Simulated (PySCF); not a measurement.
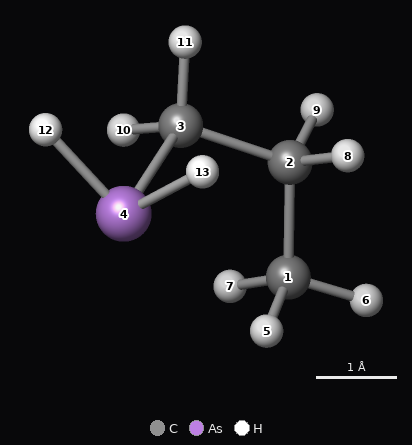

**Figure 1.** The structure (ball-and-stick view, seen at a tilt; atoms are numbered from 1 in the order of the input).

# C₃H₉As: excited-state calculation

C₃H₉As, SMILES CCC[AsH2], computed with TDDFT PBE0/def2-SVPD, vertical, gas phase, core orbitals frozen in the response (PySCF 2.14.0).

The geometry comes from this level: GFN2-xTB.

## The input
```
{"job": {"kind": "uv", "xc": "PBE0", "basis": "def2-SVPD", "nstates": 6, "ntriplets": 2}, "charge": 0, "multiplicity": 1}
C     -1.459784     0.102420    -1.004223
C     -0.750993    -0.308762     0.278831
C      0.731103    -0.586295     0.054096
As     1.724172     0.986504    -0.657418
H     -1.034900     1.034398    -1.383929
H     -2.521914     0.255923    -0.825493
H     -1.343671    -0.664844    -1.768167
H     -0.861134     0.488192     1.021124
H     -1.229895    -1.205073     0.684995
H      0.842376    -1.402535    -0.667164
H      1.190412    -0.910849     0.991672
H      3.063995     0.453445    -0.234571
H      1.645845     1.757963     0.631270
```

The first line tells a small driver script what to run in PySCF; the rest is the geometry in Å.

Hardware: 1 CPU thread, shared host.

Launched with:
```bash
OMP_NUM_THREADS=1 python <driver script> task.json out
```

## What the program printed
```
coarse grid: 45120 points
cycle   1  E = -2354.7954892299  dE = -6.576e-01  |g| = 3.458e-01  |ddm| = 4.421e+00
cycle   2  E = -2354.7849472793  dE =  1.054e-02  |g| = 3.945e-01  |ddm| = 9.188e-01
cycle   3  E = -2354.8238040810  dE = -3.886e-02  |g| = 4.724e-02  |ddm| = 4.730e-01
cycle   4  E = -2354.8243779058  dE = -5.738e-04  |g| = 1.544e-02  |ddm| = 8.303e-02
cycle   5  E = -2354.8244357509  dE = -5.785e-05  |g| = 5.186e-03  |ddm| = 2.493e-02
cycle   6  E = -2354.8244424529  dE = -6.702e-06  |g| = 5.497e-04  |ddm| = 7.872e-03
final grid: 95048 points
cycle   7  E = -2354.8245213357  dE = -1.402e-07  |g| = 6.035e-04  |ddm| = 9.381e-03
cycle   8  E = -2354.8245213117  dE =  2.401e-08  |g| = 6.883e-04  |ddm| = 1.796e-03
cycle   9  E = -2354.8245214121  dE = -1.003e-07  |g| = 2.942e-05  |ddm| = 9.205e-04
cycle  10  E = -2354.8245214122  dE = -1.828e-10  |g| = 9.907e-06  |ddm| = 6.367e-05
```

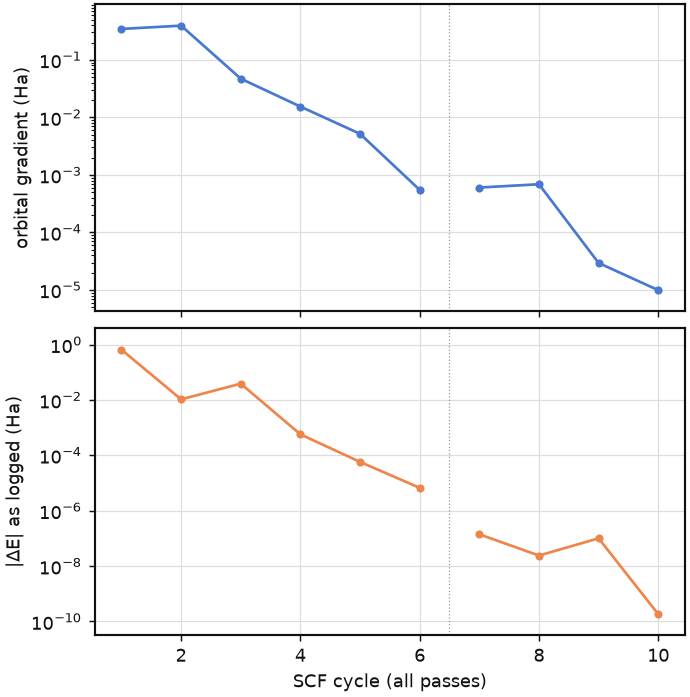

**Figure 2.** Convergence of the self-consistent field: orbital gradient and size of the energy change against the SCF cycle. The dotted line marks the change from a coarse to the final integration grid. The first 6 cycles use a coarse grid, the final grid takes over at cycle 7, and the field converges after 10 cycles in all.

```
converged SCF energy = -2354.8245214122

Static polarisability (au): isotropic 70.033, principal 62.197 66.499 81.403

Singlet excitations
state   eV       nm        f      main configurations
  1   6.3184    196.2   0.06196   H->L 0.97
  2   6.7164    184.6   0.05284   H->L+1 0.95
  3   6.8994    179.7   0.14590   H->L+2 0.95
  4   7.6507    162.1   0.02494   H->L+3 0.90
  5   7.8340    158.3   0.00706   H->L+4 0.76, H-1->L 0.10
  6   7.9713    155.5   0.00046   H->L+5 0.82, H->L+4 0.12

Triplet excitations (Tamm-Dancoff, eV): 5.3935 5.5684
```

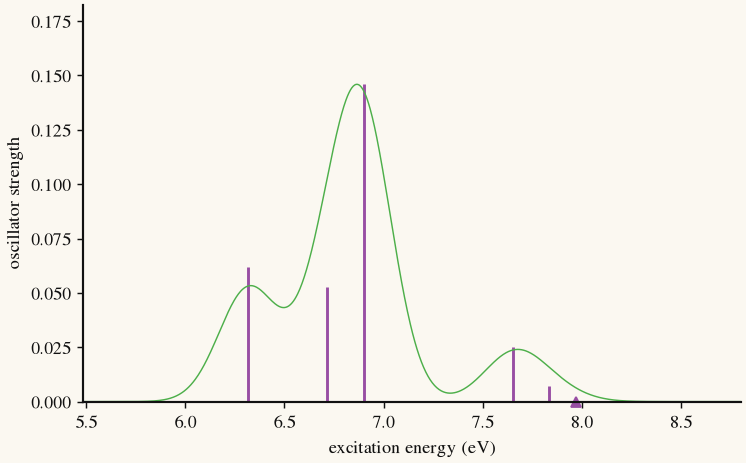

**Figure 3.** Computed excitations as sticks (degenerate states added up, dark ones marked on the axis), with a Gaussian envelope of 0.35 eV full width at half maximum, scaled to the tallest. Of the 6 states the lowest lies at 6.32 eV (f = 0.062); the strongest line is at 6.90 eV, or 180 nm (f = 0.146).

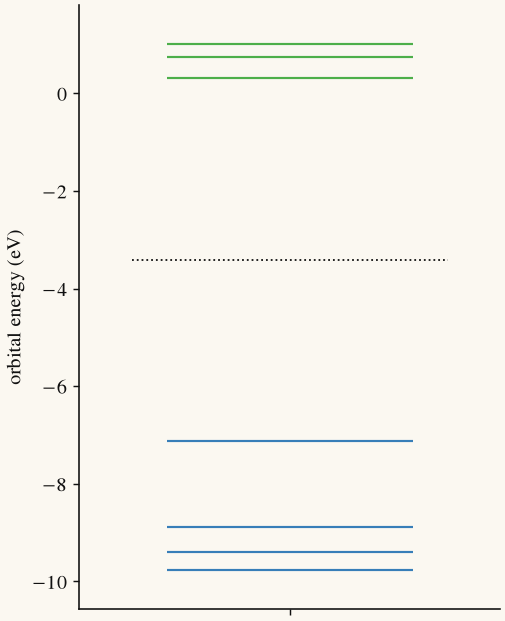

**Figure 4.** Orbital energies near the frontier; the dotted line parts filled from empty levels, and levels within 0.02 eV of each other stand side by side. Highest filled −7.13 eV, lowest empty 0.32 eV, 7.45 eV apart.

## Summary

```tsv
quantity	value
outcome	converged
total energy	−2354.824521 hartree
HOMO	−7.13 eV
LUMO	0.32 eV
dipole moment	1.11 D
mean polarisability	70.03 a.u.
lowest singlet excitation	6.32 eV
wall time	16 s
peak memory	0.71 GiB
```

Spin–orbit coupling is left out, which matters for the heavy atoms.

Hardware: one thread of Arm Neoverse V1. The machine was shared with other jobs.
